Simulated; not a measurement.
# Nudged elastic band of BH4O2F

System: BH4O2F.
Method: RKS PBE-D4/6-31G*.

It belongs to a series of runs on one base structure; here: band between the two ends.

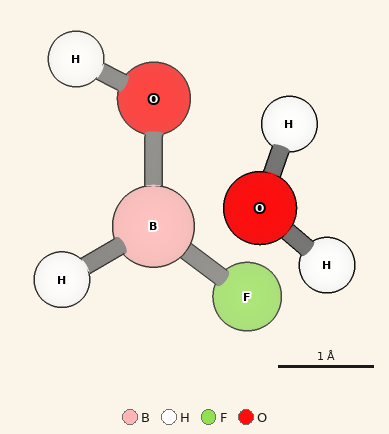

**Figure 1.** The structure as given in the input (ball-and-stick view, seen at a tilt). Bond lengths as drawn: B–F 1.36 Å, B–H 1.21 Å, B–O 1.38 Å and H–O 0.98 Å.

## Input
```yaml
crystal:
  periodic: [false, false, false]
  atoms:
    - { symbol: B, position_ang: [-0.004199, -0.362271, 0.230592] }
    - { symbol: H, position_ang: [-0.439408, -1.091427, 1.08845] }
    - { symbol: F, position_ang: [1.340429, -0.242034, 0.083289] }
    - { symbol: O, position_ang: [-0.759567, 0.07199, -0.84363] }
    - { symbol: H, position_ang: [-1.690557, -0.187368, -0.713414] }
    - { symbol: O, position_ang: [-0.12369, 1.508561, 1.396017] }
    - { symbol: H, position_ang: [-0.390838, 1.980871, 0.578577] }
    - { symbol: H, position_ang: [0.851631, 1.605577, 1.401618] }
basis:
  gaussian: { orbitals: "6-31G*" }
hamiltonian:
  xc: pbe
  dispersion: d4
neb:
  order_check: false
  images: 5
  f_tol: 0.05
  max_iterations: 60
  final_atoms:
    - { symbol: B, position_ang: [-0.23670379, 0.54435943, -0.47989848] }
    - { symbol: H, position_ang: [0.31941695, -0.20199384, 3.31018343] }
    - { symbol: F, position_ang: [0.94269522, 0.16105125, -1.03461204] }
    - { symbol: O, position_ang: [-1.42013335, 0.01613489, -0.91513589] }
    - { symbol: H, position_ang: [-1.2598648, -0.62950973, -1.62809303] }
    - { symbol: O, position_ang: [-0.26252323, 1.47303355, 0.52758263] }
    - { symbol: H, position_ang: [0.64346397, 1.76610683, 0.73962701] }
    - { symbol: H, position_ang: [0.05745003, 0.15471663, 2.70184538] }
  initial_path:
    images:
      - { positions_ang: [[-0.004199, -0.362271, 0.230592], [-0.439408, -1.091427, 1.08845], [1.340429, -0.242034, 0.083289], [-0.759567, 0.07199, -0.84363], [-1.690557, -0.187368, -0.713414], [-0.12369, 1.508561, 1.396017], [-0.390838, 1.980871, 0.578577], [0.851631, 1.605577, 1.401618]] }
      - { positions_ang: [[0.01448716, -0.25265483, 0.17484753], [-0.41128414, -0.71334243, 1.24119102], [1.33380947, -0.22444549, -0.03308252], [-0.81666657, 0.06907447, -0.87679631], [-1.65137865, -0.36232523, -0.76325964], [-0.02496724, 1.53723534, 1.12153298], [-0.15643227, 1.86243178, 0.90985086], [0.49623324, 1.3679254, 1.44721508]] }
      - { positions_ang: [[0.03317331, -0.14303866, 0.11910306], [-0.38316027, -0.33525787, 1.39393204], [1.32718993, -0.20685698, -0.14945404], [-0.87376613, 0.06615894, -0.90996262], [-1.61220031, -0.53728246, -0.81310528], [0.07375552, 1.56590968, 0.84704896], [0.07797346, 1.74399255, 1.24112473], [0.14083548, 1.13027379, 1.49281215]] }
      - { positions_ang: [[0.05185947, -0.03342249, 0.0633586], [-0.35503641, 0.0428267, 1.54667306], [1.3205704, -0.18926848, -0.26582556], [-0.9308657, 0.06324342, -0.94312894], [-1.57302196, -0.71223969, -0.86295092], [0.17247828, 1.59458403, 0.57256494], [0.31237919, 1.62555333, 1.57239859], [-0.21456228, 0.89262219, 1.53840923]] }
      - { positions_ang: [[-0.04432828, 0.15917149, -0.1177271], [-0.13021862, -0.03878015, 2.13450985], [1.19461201, -0.07249524, -0.52208772], [-1.09395492, 0.04754057, -0.93379792], [-1.46863624, -0.68466304, -1.11799829], [0.02747778, 1.5540672, 0.55757083], [0.42274078, 1.67240449, 1.29480806], [-0.12389151, 0.64665367, 1.92622128]] }
      - { positions_ang: [[-0.14051604, 0.35176546, -0.29881279], [0.09459917, -0.12038699, 2.72234664], [1.06865361, 0.04427801, -0.77834988], [-1.25704413, 0.03183773, -0.92446691], [-1.36425052, -0.65708638, -1.37304566], [-0.11752273, 1.51355037, 0.54257673], [0.53310238, 1.71925566, 1.01721753], [-0.03322074, 0.40068515, 2.31403333]] }
      - { positions_ang: [[-0.23670379, 0.54435943, -0.47989848], [0.31941695, -0.20199384, 3.31018343], [0.94269522, 0.16105125, -1.03461204], [-1.42013335, 0.01613489, -0.91513589], [-1.2598648, -0.62950973, -1.62809303], [-0.26252323, 1.47303355, 0.52758263], [0.64346397, 1.76610683, 0.73962701], [0.05745003, 0.15471663, 2.70184538]] }
```

Launched with:
```bash
dft run input.yaml --threads 1 --pin off --max-ram 2048MiB --backend cpu --events-out ev --progress --plain --runs-dir out
```

## What the program printed
```
Engine: dft, aarch64-unknown-linux-gnu
Functional definition: PBE
  parameter kappa = 0.804
  parameter beta = 0.06672455060314922
  exchange = pbe_x(kappa = kappa, mu = beta*pi^2/3)
  correlation = pbe_c(beta = beta)
727 factors; their error is unknown
mean field evaluation 1: about -7538.8590 eV, gradient 6.8e1 eV
mean field evaluation 2: about -7519.4663 eV, gradient 1.2e2 eV
mean field evaluation 4: about -7546.4717 eV, gradient 6.6e0 eV
mean field evaluation 8: about -7546.5364 eV, gradient 2.1e-1 eV
mean field evaluation 16: about -7546.4978 eV, gradient 7.5e-5 eV
mean field -7546.49783554 eV, -277.3286802562 hartree, gradient 7.5e-5 eV, S^2 0.000000; 0 other end points of the search recorded, 0 dependent functions left out
the calculation of the forces begins
reference -7546.49785711 eV, -277.3286810488 hartree; 17, 17 occupied and 51, 51 virtual orbitals, 727 factors
727 factors; their error is unknown
mean field evaluation 32: about -7547.4852 eV, gradient 2.3e-5 eV
mean field -7547.48522294 eV, -277.3649660738 hartree, gradient 2.3e-5 eV, S^2 0.000000; 0 other end points of the search recorded, 0 dependent functions left out
[... from here on the field's lines of each further geometry are left out, up to the last ...]
NEB iter   1: max|band force component| = 2.454e2 eV/Å  barrier→ = 50.9332 eV  barrier← = 51.9147 eV  Δτ_max = 0.2000 Å  (172 SCF iters)
NEB iter   2: max|band force component| = 1.786e2 eV/Å  barrier→ = 38.8625 eV  barrier← = 39.8440 eV  Δτ_max = 0.2000 Å  (153 SCF iters)
NEB iter   3: max|band force component| = 7.840e1 eV/Å  barrier→ = 16.8696 eV  barrier← = 17.8511 eV  Δτ_max = 0.1981 Å  (159 SCF iters)
NEB iter   4: max|band force component| = 4.248e1 eV/Å  barrier→ = 8.9719 eV  barrier← = 9.9534 eV  Δτ_max = 0.1976 Å  (151 SCF iters)
NEB iter   5: max|band force component| = 1.777e1 eV/Å  barrier→ = 4.0892 eV  barrier← = 5.0707 eV  Δτ_max = 0.1932 Å  (147 SCF iters)
NEB iter   6: max|band force component| = 9.990e0 eV/Å  barrier→ = 1.8909 eV  barrier← = 2.8725 eV  Δτ_max = 0.1936 Å  (148 SCF iters)
NEB iter   7: max|band force component| = 5.018e0 eV/Å  barrier→ = 1.6632 eV  barrier← = 2.6447 eV  Δτ_max = 0.1995 Å  (138 SCF iters)
NEB iter   8: max|band force component| = 3.058e0 eV/Å  barrier→ = 1.5153 eV  barrier← = 2.4968 eV  Δτ_max = 0.1971 Å  (143 SCF iters)
NEB iter   9: max|band force component| = 2.580e0 eV/Å  barrier→ = 1.4582 eV  barrier← = 2.4397 eV  Δτ_max = 0.1940 Å  (145 SCF iters)
NEB iter  10: max|band force component| = 1.893e0 eV/Å  barrier→ = 1.2277 eV  barrier← = 2.2092 eV  Δτ_max = 0.2000 Å  (144 SCF iters)
NEB iter  11: max|band force component| = 1.783e0 eV/Å  barrier→ = 0.6627 eV  barrier← = 1.6442 eV  Δτ_max = 0.2000 Å  (149 SCF iters)
NEB iter  12: max|band force component| = 1.004e0 eV/Å  barrier→ = 0.7593 eV  barrier← = 1.7408 eV  Δτ_max = 0.2000 Å  (144 SCF iters)
NEB iter  13: max|band force component| = 1.941e0 eV/Å  barrier→ = 0.8776 eV  barrier← = 1.8591 eV  Δτ_max = 0.1011 Å  (143 SCF iters)
NEB iter  14: max|band force component| = 1.010e0 eV/Å  barrier→ = 1.0567 eV  barrier← = 2.0383 eV  Δτ_max = 0.2000 Å  (136 SCF iters)
NEB iter  15: max|band force component| = 2.112e0 eV/Å  barrier→ = 1.6202 eV  barrier← = 2.6017 eV  Δτ_max = 0.0999 Å  (149 SCF iters)
NEB iter  16: max|band force component| = 8.708e-1 eV/Å  barrier→ = 1.3273 eV  barrier← = 2.3088 eV  Δτ_max = 0.2000 Å  (135 SCF iters)
NEB iter  17: max|band force component| = 1.698e0 eV/Å  barrier→ = 0.8468 eV  barrier← = 1.8284 eV  Δτ_max = 0.1004 Å  (147 SCF iters)
NEB iter  18: max|band force component| = 1.383e0 eV/Å  barrier→ = 0.4715 eV  barrier← = 1.4530 eV  Δτ_max = 0.1003 Å  (143 SCF iters)
NEB iter  19: max|band force component| = 1.258e0 eV/Å  barrier→ = 0.2080 eV  barrier← = 1.1896 eV  Δτ_max = 0.0995 Å  (134 SCF iters)
NEB iter  20: max|band force component| = 8.108e-1 eV/Å  barrier→ = 0.1175 eV  barrier← = 1.0990 eV  Δτ_max = 0.0976 Å  (131 SCF iters)
NEB iter  21: max|band force component| = 2.516e0 eV/Å  barrier→ = 0.3713 eV  barrier← = 1.3528 eV  CI = image 3  Δτ_max = 0.2000 Å  (131 SCF iters)
NEB iter  22: max|band force component| = 1.255e0 eV/Å  barrier→ = 0.5710 eV  barrier← = 1.5526 eV  CI = image 3  Δτ_max = 0.2000 Å  (137 SCF iters)
NEB iter  23: max|band force component| = 2.586e0 eV/Å  barrier→ = 1.1767 eV  barrier← = 2.1582 eV  CI = image 3  Δτ_max = 0.1002 Å  (138 SCF iters)
NEB iter  24: max|band force component| = 2.390e0 eV/Å  barrier→ = 1.3423 eV  barrier← = 2.3239 eV  CI = image 3  Δτ_max = 0.1651 Å  (142 SCF iters)
NEB iter  25: max|band force component| = 6.700e-1 eV/Å  barrier→ = 1.0948 eV  barrier← = 2.0764 eV  CI = image 3  Δτ_max = 0.0769 Å  (130 SCF iters)
NEB iter  26: max|band force component| = 2.612e-1 eV/Å  barrier→ = 1.0900 eV  barrier← = 2.0715 eV  CI = image 3  Δτ_max = 0.0242 Å  (131 SCF iters)
NEB iter  27: max|band force component| = 2.058e-1 eV/Å  barrier→ = 1.0852 eV  barrier← = 2.0667 eV  CI = image 3  Δτ_max = 0.0302 Å  (132 SCF iters)
NEB iter  28: max|band force component| = 1.306e-1 eV/Å  barrier→ = 1.0829 eV  barrier← = 2.0644 eV  CI = image 3  Δτ_max = 0.0698 Å  (134 SCF iters)
NEB iter  29: max|band force component| = 3.315e-1 eV/Å  barrier→ = 1.0808 eV  barrier← = 2.0623 eV  CI = image 3  Δτ_max = 0.0349 Å  (124 SCF iters)
NEB iter  30: max|band force component| = 6.957e-2 eV/Å  barrier→ = 1.0801 eV  barrier← = 2.0616 eV  CI = image 3  Δτ_max = 0.0275 Å  (119 SCF iters)
the calculation of the forces begins
reference -7547.45869417 eV, -277.3639911594 hartree; 17, 17 occupied and 51, 51 virtual orbitals, 727 factors
727 factors; their error is unknown
mean field evaluation 1280: about -7545.4136 eV, gradient 9.2e-3 eV
mean field -7545.41356122 eV, -277.2888339097 hartree, gradient 2.5e-5 eV, S^2 0.000000; 1 other end points of the search recorded, 0 dependent functions left out
the calculation of the forces begins
reference -7545.41358162 eV, -277.2888346593 hartree; 17, 17 occupied and 51, 51 virtual orbitals, 727 factors
NEB iter  31: max|band force component| = 2.723e-2 eV/Å  barrier→ = 1.0799 eV  barrier← = 2.0614 eV  CI = image 3  Δτ_max = 0.0000 Å  (248 SCF iters)
```

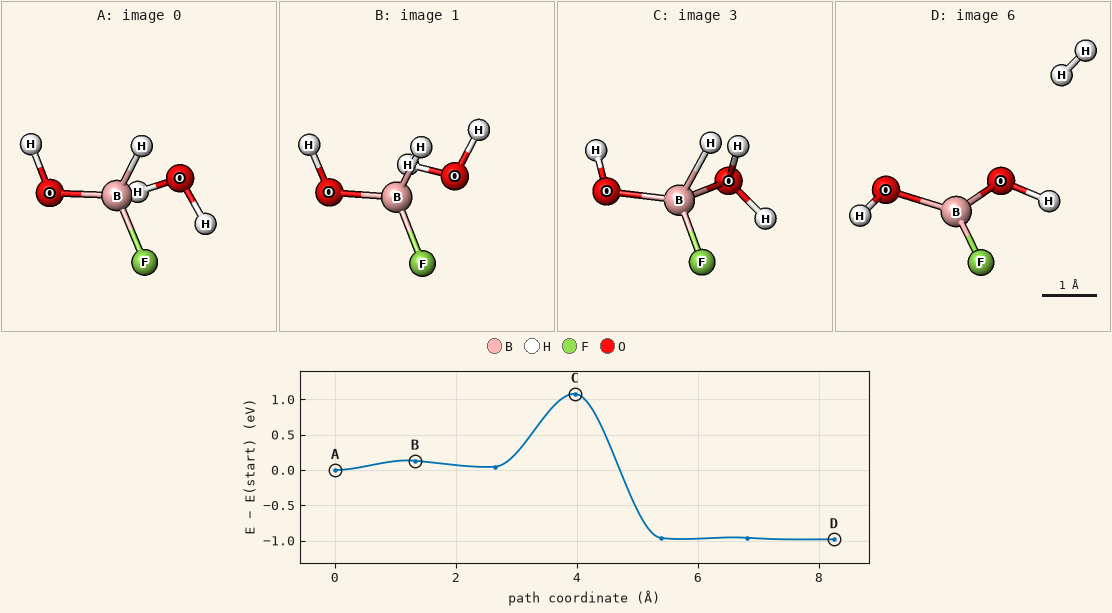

**Figure 2.** Images of the last band (counted from 0; ball-and-stick, seen at a tilt) above the energy along the path; the line is a cubic interpolation that uses the forces. The highest image is number 3, 1.080 eV above the start and 2.061 eV above the end (the climbing image); the end lies 0.982 eV below the start. The path is 8.24 Å long. The band converged in 31 iterations.

```
Total energy: -7545.50829631 eV, -277.2923153603 hartree
Atom 0 at     0.065566     0.086684     0.162021 Å, force     0.007286     0.012527     0.019447 eV/Å
Atom 1 at    -0.307007    -0.529898     1.372610 Å, force     0.000858    -0.004779     0.012166 eV/Å
Atom 2 at     1.404806    -0.087468     0.004619 Å, force    -0.016675    -0.008083    -0.015289 eV/Å
Atom 3 at    -0.757537    -0.258462    -0.891501 Å, force     0.012371    -0.017120    -0.017725 eV/Å
Atom 4 at    -1.668244     0.061551    -0.758550 Å, force     0.007041     0.015675     0.005784 eV/Å
Atom 5 at    -0.245099     1.529905     0.813771 Å, force    -0.018718     0.002357     0.000295 eV/Å
Atom 6 at     0.628131     1.952835     0.976669 Å, force    -0.005163    -0.010719     0.004495 eV/Å
Atom 7 at    -0.336814     0.528751     1.541859 Å, force     0.013000     0.010143    -0.009174 eV/Å
Dipole moment:    -0.180284     0.354470     0.372102 e Å
this run last wrote the band of iteration 31 to [file]
```

## The last band as extended XYZ (Å, eV, eV/Å)
```
8
Properties=species:S:1:pos:R:3:forces:R:3 image=0 energy=-7546.58813
B    -0.0042   -0.3623    0.2306    0.0158  -0.0183   0.0267
H    -0.4394   -1.0914    1.0884    0.0005  -0.0011  -0.0133
F     1.3404   -0.2420    0.0833   -0.0177   0.0074   0.0043
O    -0.7596    0.0720   -0.8436   -0.0097   0.0088  -0.0168
H    -1.6906   -0.1874   -0.7134    0.0005  -0.0044  -0.0012
O    -0.1237    1.5086    1.3960    0.0093   0.0061   0.0028
H    -0.3908    1.9809    0.5786   -0.0002  -0.0012  -0.0014
H     0.8516    1.6056    1.4016    0.0014   0.0026  -0.0012
8
Properties=species:S:1:pos:R:3:forces:R:3 image=1 energy=-7546.45636
B     0.1223   -0.3545    0.1335   -0.0048   0.0245  -0.0340
H    -0.2429   -0.9374    1.1336    0.0009   0.0118   0.0130
F     1.3894   -0.5008   -0.2849   -0.0156   0.0210  -0.0061
O    -0.7966    0.1136   -0.8042   -0.0202  -0.0445  -0.0057
H    -1.7022   -0.0840   -0.5024   -0.0065  -0.0275   0.0018
O     0.3767    1.6015    1.0626   -0.0025   0.0181  -0.0190
H    -0.3797    1.9023    0.5137    0.0949   0.0161   0.0005
H     0.0168    1.5432    1.9698   -0.0463  -0.0196   0.0495
8
Properties=species:S:1:pos:R:3:forces:R:3 image=2 energy=-7546.54176
B     0.0336   -0.2721    0.0899    0.0044   0.0088  -0.0189
H    -0.2702   -0.9261    1.0639   -0.0001  -0.0249  -0.0112
F     1.3433    0.0403   -0.0987   -0.0082  -0.0193   0.0086
O    -0.7787   -0.1270   -1.0055    0.0019   0.0036  -0.0121
H    -1.6845   -0.4131   -0.7881   -0.0007  -0.0108  -0.0024
O    -0.3338    1.6185    1.1852    0.0085   0.0042   0.0314
H     0.4244    2.0558    0.7438   -0.0097   0.0015  -0.0179
H     0.0495    1.3076    2.0310    0.0040   0.0369   0.0224
8
Properties=species:S:1:pos:R:3:forces:R:3 image=3 energy=-7545.50828
B     0.0656    0.0867    0.1620    0.0073   0.0125   0.0194
H    -0.3070   -0.5299    1.3726    0.0009  -0.0048   0.0122
F     1.4048   -0.0875    0.0046   -0.0167  -0.0081  -0.0153
O    -0.7575   -0.2585   -0.8915    0.0124  -0.0171  -0.0177
H    -1.6682    0.0616   -0.7585    0.0070   0.0157   0.0058
O    -0.2451    1.5299    0.8138   -0.0187   0.0024   0.0003
H     0.6281    1.9528    0.9767   -0.0052  -0.0107   0.0045
H    -0.3368    0.5288    1.5419    0.0130   0.0101  -0.0092
8
Properties=species:S:1:pos:R:3:forces:R:3 image=4 energy=-7547.55065
B     0.1385    0.4842   -0.2703    0.0065   0.0423  -0.0485
H    -0.2753   -0.7758    2.1650   -0.0112  -0.0285   0.0887
F     1.4237    0.0838   -0.3081    0.0020   0.0086  -0.0222
O    -0.7990   -0.3017   -0.8789    0.0026   0.0000  -0.0069
H    -1.6876    0.0831   -0.7567    0.0047   0.0166  -0.0127
O    -0.2140    1.6594    0.3607    0.0124   0.0126  -0.0500
H     0.5733    2.0822    0.7538   -0.0032   0.0119  -0.0162
H    -0.3758   -0.0313    2.1559   -0.0137  -0.0635   0.0677
8
Properties=species:S:1:pos:R:3:forces:R:3 image=5 energy=-7547.54887
B    -0.1176    0.6230   -0.3022   -0.0150   0.0114  -0.0021
H    -0.0797   -0.6318    2.5862    0.0021   0.0009   0.0247
F     1.0600    0.0160   -0.6045   -0.0187  -0.0040  -0.0158
O    -1.3136    0.0515   -0.6360   -0.0317   0.0325   0.0058
H    -1.1772   -0.8058   -1.0770    0.0398  -0.0459  -0.0342
O    -0.1349    1.8283    0.3482    0.0079   0.0107   0.0075
H     0.7751    2.1283    0.5286    0.0155  -0.0028   0.0000
H    -0.2283    0.0744    2.3781    0.0002  -0.0028   0.0139
8
Properties=species:S:1:pos:R:3:forces:R:3 image=6 energy=-7547.56966
B    -0.2367    0.5444   -0.4799   -0.0015   0.0068  -0.0005
H     0.3194   -0.2020    3.3102   -0.0062   0.0090  -0.0158
F     0.9427    0.1611   -1.0346    0.0033  -0.0044  -0.0015
O    -1.4201    0.0161   -0.9151   -0.0033   0.0011   0.0024
H    -1.2599   -0.6295   -1.6281    0.0033  -0.0025  -0.0030
O    -0.2625    1.4730    0.5276   -0.0017   0.0009   0.0053
H     0.6435    1.7661    0.7396   -0.0007  -0.0027  -0.0027
H     0.0575    0.1547    2.7018    0.0069  -0.0084   0.0158
```

## Results in brief

| quantity | value |
| --- | --- |
| outcome | converged |
| highest image above the start | 1.080 eV |
| highest image above the end | 2.061 eV |
| hardware | 1 thread of Arm Neoverse N1, 24 GiB of memory available, shared host |
| wall time | 6.4 min |
| peak memory | 0.12 GiB |

Whether the highest image is a saddle point, and of what order, was not checked.
